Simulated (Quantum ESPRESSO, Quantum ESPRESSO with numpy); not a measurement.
# PbF2 (invented, CdI2 type): band edges, effective masses and transport, part 5 of 5

How do electrons and holes move in PbF2 (invented, CdI2 type)? Find the band edges, their curvature and the transport coefficients against doping.

Quantum ESPRESSO 7.5; DFT PBE, scalar-relativistic, plane waves, SSSP efficiency pseudopotentials.

So far, gap on the ground-state mesh (eV): step 2 (a first look on a coarse mesh) 3.27; step 3 (relaxing cell and atoms, occupations fixed, SCF threshold …) 3.04. The relaxed cell has a = 3.983, c = 5.080 Å (conventional setting).

### 7. Effective masses

Central differences along 13 directions give the curvature at each extremum. Two step lengths are used, which the caption names.

Input file bands.in:

```
&CONTROL
  verbosity = 'high'
  calculation = 'bands'
  prefix      = 'x'
  outdir      = './tmp'
  pseudo_dir  = './pseudo'
/
&SYSTEM
  nbnd = 23
  ibrav       = 0
  nat         = 3
  ntyp        = 2
  ecutwfc     = 60.0
  ecutrho     = 480.0
  occupations = 'fixed'
/
&ELECTRONS
  diago_full_acc = .true.
  diago_thr_init = 1.0d-9
  conv_thr         = 1.0d-12
  mixing_beta      = 0.7
  electron_maxstep = 100
/
ATOMIC_SPECIES
 Pb    207.2000  Pb.upf
 F      18.9984  F.upf
CELL_PARAMETERS angstrom
     3.982809094    0.000000000    0.000000000
    -1.991404547    3.449213853    0.000000000
     0.000000000    0.000000000    5.080068683
ATOMIC_POSITIONS crystal
 Pb     0.000000000   0.000000000   0.000000000
 F      0.333333333   0.666666667   0.197558868
 F      0.666666667   0.333333333   0.802441132
K_POINTS crystal
 106
   0.000000000  0.000000000 -0.500000000 1
   0.025355350 -0.012677675 -0.500000000 1
   0.000000000  0.021958377 -0.500000000 1
   0.000000000  0.000000000 -0.467659278 1
   0.017928940  0.006562448 -0.500000000 1
   0.017928940 -0.024491388 -0.500000000 1
   0.017928940 -0.008964470 -0.477131656 1
   0.017928940 -0.008964470 -0.522868344 1
      [... 98 more points cut here ...]
```

Launch:

```console
$ OMP_NUM_THREADS=1 mpirun -n 4 pw.x -nk 4 -in bands.in > bands.out
```

Log:

```text
[banner, memory and clock lines left out]
Program PWSCF v.7.5

     file Pb.upf: wavefunction(s)  6S renormalized

     Atomic positions and unit cell read from directory:
     ./tmp/x.save/

     Message from routine setup:
     using ibrav=0 with symmetry is DISCOURAGED, use correct ibrav instead

     G-vector sticks info

     bravais-lattice index     =            0
     lattice parameter (alat)  =       7.5264  a.u.
     unit-cell volume          =     470.9511 (a.u.)^3
     number of atoms/cell      =            3
     number of atomic types    =            2
     number of electrons       =        28.00
     number of Kohn-Sham states=           23
     kinetic-energy cutoff     =      60.0000  Ry
     charge density cutoff     =     480.0000  Ry
     Exchange-correlation=  SLA  PW   PBX  PBC
                           (   1   4   3   4   0   0   0)

     celldm(1)=   7.526418  celldm(2)=   0.000000  celldm(3)=   0.000000
     celldm(4)=   0.000000  celldm(5)=   0.000000  celldm(6)=   0.000000

     crystal axes: (cart. coord. in units of alat)
               a(1) = (   1.000000   0.000000   0.000000 )
               a(2) = (  -0.500000   0.866025   0.000000 )
               a(3) = (   0.000000   0.000000   1.275499 )

     reciprocal axes: (cart. coord. in units 2 pi/alat)
               b(1) = (  1.000000  0.577350 -0.000000 )
               b(2) = (  0.000000  1.154701  0.000000 )
               b(3) = (  0.000000 -0.000000  0.784007 )

     PseudoPot. # 1 for Pb read from file:
     ./pseudo/Pb.upf
     Pseudo is Projector augmented-wave + core cor, Zval = 14.0
     Shape of augmentation charge: PSQ
     Using radial grid of 1281 points,  6 beta functions with:
                l(1) =   0
                l(2) =   0
                l(3) =   1
                l(4) =   1
                l(5) =   2
                l(6) =   2
     Q(r) pseudized with 0 coefficients

     PseudoPot. # 2 for F  read from file:
     ./pseudo/F.upf
     Pseudo is Ultrasoft, Zval =  7.0
     Using radial grid of  799 points,  4 beta functions with:
                l(1) =   0
                l(2) =   0
                l(3) =   1
                l(4) =   1
     Q(r) pseudized with  8 coefficients,  rinner =    0.950   0.950   0.950

     atomic species   valence    mass     pseudopotential
     Pb               14.00   207.20000     Pb( 1.00)
     F                 7.00    18.99840     F ( 1.00)

     12 Sym. Ops., with inversion, found

   Cartesian axes

     site n.     atom                  positions (alat units)
         1        Pb     tau(   1) = (   0.0000000   0.0000000   0.0000000  )
         2        F      tau(   2) = (  -0.0000000   0.5773503   0.2519861  )
         3        F      tau(   3) = (   0.5000000   0.2886751   1.0235128  )

   Crystallographic axes

     site n.     atom                  positions (cryst. coord.)
         1        Pb     tau(   1) = (  0.0000000  0.0000000  0.0000000  )
         2        F      tau(   2) = (  0.3333333  0.6666667  0.1975589  )
         3        F      tau(   3) = (  0.6666667  0.3333333  0.8024411  )

     number of k points=   106
                       cart. coord. in units 2pi/alat
        k(    1) = (   0.0000000   0.0000000  -0.3920035), wk =   0.0188679
        k(    2) = (   0.0253554  -0.0000000  -0.3920035), wk =   0.0188679
        k(    3) = (   0.0000000   0.0253553  -0.3920035), wk =   0.0188679
        k(    4) = (   0.0000000   0.0000000  -0.3666481), wk =   0.0188679
        k(    5) = (   0.0179289   0.0179289  -0.3920035), wk =   0.0188679
        k(    6) = (   0.0179289  -0.0179289  -0.3920035), wk =   0.0188679
        [...]

                       cryst. coord.
        k(    1) = (   0.0000000   0.0000000  -0.5000000), wk =   0.0188679
        k(    2) = (   0.0253554  -0.0126777  -0.5000000), wk =   0.0188679
        k(    3) = (   0.0000000   0.0219584  -0.5000000), wk =   0.0188679
        k(    4) = (   0.0000000   0.0000000  -0.4676593), wk =   0.0188679
        k(    5) = (   0.0179289   0.0065624  -0.5000000), wk =   0.0188679
        k(    6) = (   0.0179289  -0.0244914  -0.5000000), wk =   0.0188679
        [...]

     Dense  grid:    83677 G-vectors     FFT dimensions: (  54,  54,  72)

     Smooth grid:    29477 G-vectors     FFT dimensions: (  40,  40,  48)

     Dynamical RAM for                 wfc:       1.30 MB

     Dynamical RAM for     wfc (w. buffer):       1.30 MB

     Dynamical RAM for           str. fact:       2.55 MB

     Dynamical RAM for           local pot:       0.00 MB

     Dynamical RAM for          nlocal pot:       1.92 MB

     Dynamical RAM for                qrad:       3.52 MB

     Dynamical RAM for          rho,v,vnew:       8.64 MB

     Dynamical RAM for           G-vectors:       5.01 MB

     Dynamical RAM for          h,s,v(r/c):       0.10 MB

     Dynamical RAM for          <psi|beta>:       0.01 MB

     Dynamical RAM for                 psi:       2.59 MB

     Dynamical RAM for                hpsi:       2.59 MB

     Dynamical RAM for                spsi:       2.59 MB

     Dynamical RAM for      wfcinit/wfcrot:       2.61 MB

     Dynamical RAM for           addusdens:      60.97 MB

     The potential is recalculated from file :
     ./tmp/x.save/charge-density

     Starting wfcs are   17 randomized atomic wfcs +    6 random wfcs
     Checking if some PAW data can be deallocated...
       PAW data deallocated on    2 nodes for type:  1

     Band Structure Calculation
     Davidson diagonalization with overlap

     Computing kpt #:     1  of    27 on this pool

     Computing kpt #:     2  of    27 on this pool

     Computing kpt #:     3  of    27 on this pool

     Computing kpt #:     4  of    27 on this pool

     Computing kpt #:     5  of    27 on this pool

     Computing kpt #:     6  of    27 on this pool

     Computing kpt #:     7  of    27 on this pool

     Computing kpt #:     8  of    27 on this pool

     Computing kpt #:     9  of    27 on this pool

     Computing kpt #:    10  of    27 on this pool

     Computing kpt #:    11  of    27 on this pool

     Computing kpt #:    12  of    27 on this pool

     Computing kpt #:    13  of    27 on this pool

     Computing kpt #:    14  of    27 on this pool

     Computing kpt #:    15  of    27 on this pool

     Computing kpt #:    16  of    27 on this pool

[...]
Computing kpt #:    20  of    27 on this pool

     Computing kpt #:    21  of    27 on this pool

     Computing kpt #:    22  of    27 on this pool

     Computing kpt #:    23  of    27 on this pool

     Computing kpt #:    24  of    27 on this pool

     Computing kpt #:    25  of    27 on this pool

     Computing kpt #:    26  of    27 on this pool

     Computing kpt #:    27  of    27 on this pool

     ethr =  1.00E-09,  avg # of iterations = 50.4

     End of band structure calculation

          k = 0.0000 0.0000-0.3920 (  3744 PWs)   bands (ev):

   -18.6176 -18.3061 -12.6667 -12.6221 -12.6221 -12.5849 -12.5849  -3.4315
    -0.0843  -0.0843   0.0968   0.0968   0.2421   1.0807   5.2697   9.7512
     9.7512  13.3516  15.1200  16.4168  16.4195  16.4195  17.4555

          k = 0.0254-0.0000-0.3920 (  3744 PWs)   bands (ev):

   -18.6170 -18.3066 -12.6666 -12.6221 -12.6214 -12.5847 -12.5846  -3.4355
    -0.0924  -0.0889   0.0907   0.1024   0.2517   1.0842   5.2765   9.7308
     9.7536  13.3523  15.1484  16.1007  16.4189  16.7439  17.4571

          k = 0.0000 0.0254-0.3920 (  3744 PWs)   bands (ev):

   -18.6170 -18.3066 -12.6666 -12.6221 -12.6214 -12.5847 -12.5846  -3.4355
    -0.0921  -0.0892   0.0908   0.1023   0.2517   1.0842   5.2765   9.7308
     9.7536  13.3523  15.1484  16.1008  16.4189  16.7439  17.4571

          k = 0.0000 0.0000-0.3666 (  3744 PWs)   bands (ev):

   -18.6178 -18.3059 -12.6667 -12.6221 -12.6221 -12.5849 -12.5849  -3.4315
    -0.0842  -0.0842   0.0965   0.0965   0.2439   1.0778   5.2785   9.7508
     9.7508  13.2766  15.1783  16.4040  16.4256  16.4256  17.4935

     [... levels at further points cut ...]
          k = 0.3626 0.5481-0.4213 (  3694 PWs)   bands (ev):

   -18.4418 -18.4387 -12.6484 -12.6141 -12.6137 -12.4480 -12.4271  -4.1446
    -0.9557  -0.9386  -0.3016   0.5954   0.6019   2.2171   7.1758   8.2754
     8.6932  12.0718  12.5455  16.2999  17.6820  18.3121  18.5381

     XML data file, pseudopotentials, collected wavefunctions
```

Elapsed: 50 s, on 4 MPI ranks of Arm Neoverse V1, shared host; peak memory 0.13 GiB; 3.3 min of CPU time.

Numbers from this step:

* gap: 3.044 eV
* least direct gap at the extrema: 4.189 eV

Principal masses from central differences at 0.008 and 0.03 1/Å; none where several bands meet, where no mass tensor could be fitted or where the gap at the point is too small for a parabola; 0.04 and 0.08 1/Å away from Γ, extrapolated to zero step, since the plane-wave count jumps with k. Band extrema:

| band | point | k1 | k2 | k3 | valleys in the zone | degeneracy | E - E_VBM (eV) | direct gap there (eV) | m1 (m_e) | m2 (m_e) | m3 (m_e) | DOS mass of one valley (m_e) | conductivity mass (m_e) | non-parabolicity (1/eV) |
| --- | --- | --- | --- | --- | --- | --- | --- | --- | --- | --- | --- | --- | --- | --- |
| conduction | A | 0 | 0 | 0.5 | 1 | 1 | 3.044 | 4.189 | 0.693 | 0.902 | 0.902 | 0.826 | 0.819 | - |
| valence | H | 0.3333 | 0.3333 | 0.5 | 2 | 1 | 0 | 4.964 | 1.81 | 1.81 | 25.7 | 4.38 | 2.62 | - |

Cartesian directions of the cell. Directional masses, by row:

| band | point | branch from the edge | offset from the edge (eV) | m along 100 (m_e) | m along 010 (m_e) | m along 001 (m_e) | m along 110 (m_e) | m along 101 (m_e) | m along 011 (m_e) | m along 111 (m_e) |
| --- | --- | --- | --- | --- | --- | --- | --- | --- | --- | --- |
| conduction | A | 1 | 0 | 0.902 | 0.902 | 0.693 | 0.902 | 0.783 | 0.783 | 0.819 |
| valence | H | 1 | 0 | 1.81 | 1.81 | 25.7 | 1.81 | 3.38 | 3.38 | 2.62 |

The band alignment (eV, zero at the valence-band maximum):

|  | energy (eV) |
| --- | --- |
| conduction A | 3.04 |
| valence H | 0.00 |

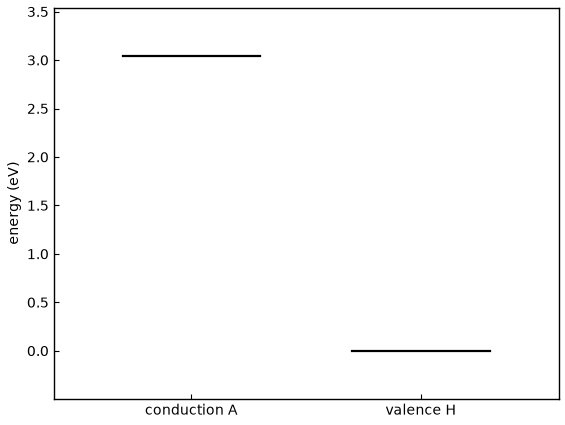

Band alignment.

The refined gap is 3.044 eV, within a few meV of the value on the ground-state mesh. Spin–orbit coupling is left out, and with these heavy atoms it can move the edges and change the masses.

### 8. Transport from the interpolated bands

Boltzmann transport with one relaxation time: doping only moves the chemical potential, and τ drops out of the Seebeck and Hall coefficients.

This step: DFT PBE, scalar-relativistic, plane waves, SSSP efficiency pseudopotentials (Quantum ESPRESSO with numpy post-processing).

Numbers from this step:

```yaml
hole_density_of_states_mass_at_300_k: 8.47 m_e, all valleys
electron_density_of_states_mass_at_300_k: 0.836 m_e, all valleys; rough where light
gap_used: 3.044 eV
```

Rigid bands, constant relaxation time; rows that the mesh does not resolve are left out; y agrees with x. Transport, by row, the first 40 of 48 rows:

| T (K) | doping (cm^-3, + holes) | mu - E_VBM (eV) | S x (uV/K) | S z (uV/K) | sigma/tau x (1/(Ω m s)) | sigma/tau z (1/(Ω m s)) | kappa_e/tau x (W/(m K s)) | kappa_e/tau z (W/(m K s)) | S² sigma/tau x (W/(m K² s)) | S² sigma/tau z (W/(m K² s)) | R_H, B along z (cm³/C) | Lorenz number (1e-8 V²/K²) | conductivity mass (m_e) | minority/majority carriers | mean S with tau ~ 1/DOS (uV/K) |
| --- | --- | --- | --- | --- | --- | --- | --- | --- | --- | --- | --- | --- | --- | --- | --- |
| 300 | -1.00e21 | 3.449 | -25.7 | -27 | 2.59e19 | 3.61e19 | 1.87e14 | 2.61e14 | 1.71e10 | 2.63e10 | -0.00622 | 2.41 | 0.961 | 7.00e-59 | -13.3 |
| 300 | -3.00e20 | 3.231 | -55.5 | -56.7 | 8.58e18 | 1.15e19 | 5.94e13 | 8.01e13 | 2.65e10 | 3.71e10 | -0.0208 | 2.31 | 0.884 | 1.10e-54 | -34.9 |
| 300 | -1.00e20 | 3.13 | -106.2 | -107.4 | 2.97e18 | 3.94e18 | 1.89e13 | 2.52e13 | 3.35e10 | 4.54e10 | -0.0624 | 2.13 | 0.856 | 1.60e-52 | -75.7 |
| 300 | -3.00e19 | 3.069 | -187.5 | -188.5 | 9.07e17 | 1.19e18 | 5.31e12 | 7.04e12 | 3.19e10 | 4.24e10 | -0.208 | 1.96 | 0.843 | 5.70e-51 | -148.3 |
| 300 | -1.00e19 | 3.032 | -274.7 | -275.7 | 3.04e17 | 3.99e17 | 1.71e12 | 2.27e12 | 2.29e10 | 3.03e10 | -0.623 | 1.89 | 0.84 | 7.30e-50 | -231.6 |
| 300 | -3.00e18 | 2.997 | -375.6 | -376.7 | 9.13e16 | 1.20e17 | 5.07e11 | 6.71e11 | 1.29e10 | 1.70e10 | -2.08 | 1.86 | 0.838 | 9.20e-49 | -330.9 |
| 300 | -1.00e18 | 2.968 | -469.5 | -470.5 | 3.05e16 | 4.00e16 | 1.68e11 | 2.23e11 | 6.71e9 | 8.85e9 | -6.23 | 1.85 | 0.838 | 8.60e-48 | -424.3 |
| 300 | -1.00e17 | 2.908 | -667.5 | -668.6 | 3.05e15 | 4.00e15 | 1.68e10 | 2.22e10 | 1.36e9 | 1.79e9 | -62.3 | 1.85 | 0.838 | 8.70e-46 | -622.1 |
| 300 | 1.00e17 | 0.2257 | 954.8 | 854.6 | 1.29e15 | 1.43e13 | 6.07e9 | 43700000 | 1.18e9 | 10400000 | 53 | 1.56 | 3.26 | 8.70e-46 | 924 |
| 300 | 1.00e18 | 0.1661 | 756.4 | 656.2 | 1.29e16 | 1.42e14 | 6.07e10 | 4.37e8 | 7.38e9 | 61300000 | 5.29 | 1.56 | 3.26 | 8.70e-48 | 725.6 |
| 300 | 3.00e18 | 0.1377 | 661.7 | 561.5 | 3.87e16 | 4.27e14 | 1.82e11 | 1.31e9 | 1.70e10 | 1.35e8 | 1.76 | 1.56 | 3.26 | 9.70e-49 | 630.9 |
| 300 | 1.00e19 | 0.1065 | 558 | 457.8 | 1.29e17 | 1.42e15 | 6.07e11 | 4.37e9 | 4.02e10 | 2.96e8 | 0.529 | 1.57 | 3.26 | 8.70e-50 | 527.3 |
| 300 | 3.00e19 | 0.0778 | 463.5 | 363.2 | 3.87e17 | 4.18e15 | 1.82e12 | 1.32e10 | 8.31e10 | 5.51e8 | 0.176 | 1.57 | 3.26 | 9.50e-51 | 433.1 |
| 300 | 1.00e20 | 0.0457 | 360.3 | 259.8 | 1.29e18 | 1.32e16 | 6.11e12 | 4.45e10 | 1.67e11 | 8.91e8 | 0.0525 | 1.58 | 3.27 | 8.30e-52 | 330.8 |
| 300 | 3.00e20 | 0.0144 | 267.1 | 166.9 | 3.83e18 | 3.41e16 | 1.85e13 | 1.38e11 | 2.73e11 | 9.49e8 | 0.0172 | 1.61 | 3.3 | 8.20e-53 | 239.9 |
| 300 | 1.00e21 | -0.0271 | 168.4 | 81.2 | 1.25e19 | 7.01e16 | 6.45e13 | 5.23e11 | 3.53e11 | 4.62e8 | 0.00486 | 1.73 | 3.38 | 4.90e-54 | 145.8 |
| 600 | -1.00e21 | 3.443 | -50.9 | -53.4 | 2.57e19 | 3.59e19 | 3.55e14 | 5.00e14 | 6.66e10 | 1.02e11 | -0.00622 | 2.31 | 0.969 | 2.00e-29 | -27.5 |
| 600 | -3.00e20 | 3.219 | -104 | -106.2 | 8.44e18 | 1.14e19 | 1.07e14 | 1.46e14 | 9.13e10 | 1.29e11 | -0.0208 | 2.12 | 0.897 | 5.00e-27 | -70.9 |
| 600 | -1.00e20 | 3.106 | -176.3 | -178.2 | 2.90e18 | 3.88e18 | 3.41e13 | 4.62e13 | 9.02e10 | 1.23e11 | -0.0625 | 1.97 | 0.873 | 1.30e-25 | -136 |
| 600 | -3.00e19 | 3.022 | -270.6 | -272.5 | 8.82e17 | 1.17e18 | 9.90e12 | 1.34e13 | 6.46e10 | 8.71e10 | -0.208 | 1.88 | 0.863 | 2.30e-24 | -226.2 |
| 600 | -1.00e19 | 2.959 | -362.5 | -364.3 | 2.95e17 | 3.92e17 | 3.26e12 | 4.40e12 | 3.88e10 | 5.20e10 | -0.624 | 1.85 | 0.861 | 2.30e-23 | -316.6 |
| 600 | -3.00e18 | 2.894 | -465.2 | -467.1 | 8.87e16 | 1.18e17 | 9.74e11 | 1.32e12 | 1.92e10 | 2.57e10 | -2.08 | 1.84 | 0.86 | 2.70e-22 | -418.8 |
| 600 | -1.00e18 | 2.837 | -559.6 | -561.4 | 2.96e16 | 3.92e16 | 3.24e11 | 4.38e11 | 9.26e9 | 1.24e10 | -6.24 | 1.84 | 0.859 | 2.50e-21 | -513 |
| 600 | -1.00e17 | 2.717 | -757.9 | -759.7 | 2.96e15 | 3.92e15 | 3.24e10 | 4.37e10 | 1.70e9 | 2.27e9 | -62.4 | 1.84 | 0.859 | 2.50e-19 | -711.2 |
| 600 | 1.00e17 | 0.502 | 1024 | 994.9 | 1.16e15 | 7.33e12 | 9.64e9 | 93200000 | 1.22e9 | 7260000 | 36.1 | 1.38 | 3.62 | 2.50e-19 | 1012 |
| 600 | 1.00e18 | 0.383 | 825.6 | 796.5 | 1.16e16 | 7.33e13 | 9.64e10 | 9.32e8 | 7.94e9 | 46500000 | 3.61 | 1.38 | 3.62 | 2.50e-21 | 813.1 |
| 600 | 3.00e18 | 0.3261 | 730.9 | 701.9 | 3.50e16 | 2.20e14 | 2.89e11 | 2.80e9 | 1.87e10 | 1.08e8 | 1.2 | 1.38 | 3.62 | 2.70e-22 | 718.5 |
| 600 | 1.00e19 | 0.2638 | 627.2 | 598.3 | 1.16e17 | 7.31e14 | 9.64e11 | 9.32e9 | 4.58e10 | 2.62e8 | 0.36 | 1.38 | 3.62 | 2.50e-23 | 614.8 |
| 600 | 3.00e19 | 0.2068 | 532.6 | 504.2 | 3.49e17 | 2.18e15 | 2.89e12 | 2.79e10 | 9.91e10 | 5.56e8 | 0.12 | 1.38 | 3.62 | 2.70e-24 | 520.3 |
| 600 | 1.00e20 | 0.1437 | 429 | 402.4 | 1.16e18 | 7.18e15 | 9.66e12 | 9.26e10 | 2.14e11 | 1.16e9 | 0.0356 | 1.39 | 3.63 | 2.40e-25 | 417.1 |
| 600 | 3.00e20 | 0.0845 | 334.7 | 313.4 | 3.47e18 | 2.07e16 | 2.91e13 | 2.73e11 | 3.89e11 | 2.03e9 | 0.0115 | 1.4 | 3.64 | 2.60e-26 | 323.9 |
| 600 | 1.00e21 | 0.0139 | 232.5 | 229.2 | 1.14e19 | 6.22e16 | 9.81e13 | 8.45e11 | 6.14e11 | 3.27e9 | 0.0031 | 1.44 | 3.71 | 2.00e-27 | 225.4 |
| 900 | -1.00e21 | 3.433 | -74.8 | -78.5 | 2.53e19 | 3.55e19 | 4.98e14 | 7.11e14 | 1.41e11 | 2.18e11 | -0.00622 | 2.21 | 0.983 | 1.70e-19 | -42.3 |
| 900 | -3.00e20 | 3.199 | -142.7 | -145.8 | 8.25e18 | 1.12e19 | 1.48e14 | 2.06e14 | 1.68e11 | 2.39e11 | -0.0208 | 2.01 | 0.914 | 1.10e-17 | -102.4 |
| 900 | -1.00e20 | 3.066 | -223.6 | -226.5 | 2.83e18 | 3.81e18 | 4.79e13 | 6.62e13 | 1.41e11 | 1.96e11 | -0.0625 | 1.9 | 0.893 | 1.90e-16 | -178.7 |
| 900 | -3.00e19 | 2.955 | -322 | -324.8 | 8.57e17 | 1.15e18 | 1.41e13 | 1.95e13 | 8.88e10 | 1.21e11 | -0.208 | 1.85 | 0.885 | 2.60e-15 | -274.8 |
| 900 | -1.00e19 | 2.865 | -415 | -417.9 | 2.86e17 | 3.84e17 | 4.69e12 | 6.46e12 | 4.94e10 | 6.71e10 | -0.625 | 1.84 | 0.883 | 2.50e-14 | -367.1 |
| 900 | -3.00e18 | 2.77 | -518.2 | -521 | 8.60e16 | 1.15e17 | 1.40e12 | 1.93e12 | 2.31e10 | 3.13e10 | -2.08 | 1.83 | 0.882 | 2.90e-13 | -470 |
| 900 | -1.00e18 | 2.684 | -612.7 | -615.5 | 2.87e16 | 3.85e16 | 4.67e11 | 6.44e11 | 1.08e10 | 1.46e10 | -6.25 | 1.83 | 0.882 | 2.60e-12 | -564.5 |
| 900 | -1.00e17 | 2.505 | -811.1 | -813.9 | 2.87e15 | 3.85e15 | 4.67e10 | 6.44e10 | 1.89e9 | 2.55e9 | -62.5 | 1.83 | 0.882 | 2.60e-10 | -762.8 |

Mean of the diagonal. Seebeck coefficient against p-type doping:

| p-type doping (cm^-3) | 300 K (μV/K) | 600 K (μV/K) | 900 K (μV/K) |
| --- | --- | --- | --- |
| 1.0e17 | 921 | 1014 | 1056 |
| 1.0e18 | 723 | 816 | 858 |
| 3.0e18 | 628 | 721 | 763 |
| 1.0e19 | 525 | 618 | 659 |
| 3.0e19 | 430 | 523 | 565 |
| 1.0e20 | 327 | 420 | 461 |
| 3.0e20 | 234 | 328 | 367 |
| 1.0e21 | 139 | 231 | 265 |

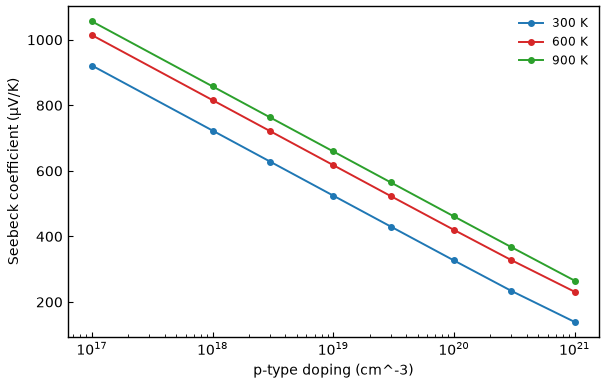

Seebeck coefficient, plotted against p-type doping.

The density of states has structure finer than the step of the table below, so its rows give means over 0.5 eV, whole bins alone (the curve runs from -1.5 to 4.54 eV). Peaks (eV: height): -0.18: 4.97.

Density of states against energy, zero at the valence-band maximum; means over each step:

| energy (eV) | density of states (states/eV/cell) |
| --- | --- |
| -1.0 | 0.774 |
| -0.5 | 1.50 |
| 0.0 | 1.61 |
| 0.5 | 0 |
| 1.0 | 0 |
| 1.5 | 0 |
| 2.0 | 0 |
| 2.5 | 0 |
| 3.0 | 0.0474 |
| 3.5 | 0.307 |
| 4.0 | 0.721 |

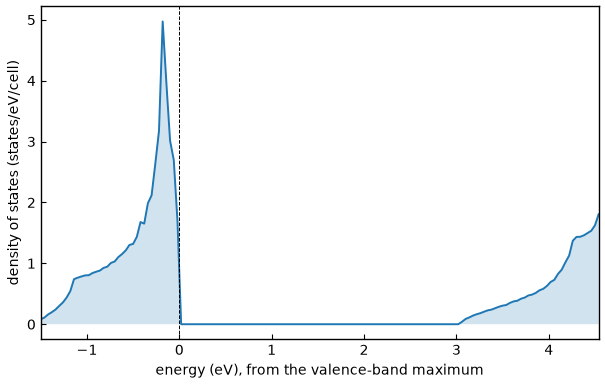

Density of states, plotted against energy.

Settings: bands on 18×18×12 points, 2235 star functions (5 a point), sums on 96×96×63; no shift of the gap.

The thermal density-of-states mass of electrons, 0.84 mₑ, agrees with 0.83 mₑ from the curvature and the valley count.

### 9. Outcome

```
gap                                                      : 3.044 eV, indirect
valence-band maximum                                     : H
conduction-band minimum                                  : A
electron masses (mₑ)                                     : 0.693, 0.902, 0.902
hole masses (mₑ)                                         : 1.81, 1.81, 25.7
hole valleys                                             : 2
Seebeck coefficient at 300 K, n-type 1e19 cm⁻³ (x, y, z) : -275, -275, -276 µV/K
Seebeck coefficient at 300 K, p-type 1e19 cm⁻³ (x, y, z) : 558, 558, 458 µV/K
```

**Reading.** PbF2 (invented, CdI2 type) has an indirect gap of 3.04 eV at this level, from H to A, with conductivity masses of 0.82 mₑ (from the curvature) for electrons and 2.6 mₑ for holes. At 1e20 cm⁻³ and 300 K the power factor over τ is larger for holes, by a factor of 3.0; equal relaxation times are assumed, which favours heavy bands. Between 1e17 and 1e18 cm⁻³ the Seebeck coefficient of holes falls by 198 µV/K, the (k/e) ln 10 = 198 µV/K a decade of a non-degenerate gas. At 300 K and 1e18 cm⁻³ the holes give a Lorenz number of 1.56e-8 V²/K², against 1.86e-8 for one parabolic band: bands that are flat along one direction or narrow against kT pull it down (1.49e-8 in two dimensions). Semilocal functionals usually give gaps that are too small, and light masses that are too light along with them. Spin–orbit coupling is left out, which can shift and split bands of the heavier elements. The structure was built on a prototype and is not known to exist; its stability against other structures was not tested.

[Launcher and loader lines and one remark on files are left out of these logs.]

[Logs are printed without paths, hosts, clocks, repeated set-up lines and the standing remarks that a program may print on its own settings, such as how far it seeks lower states.]

[Hosts, paths, dates, database ids (printed as entryN), source tags and the programs' standing remarks are cut or masked in the printed files.]
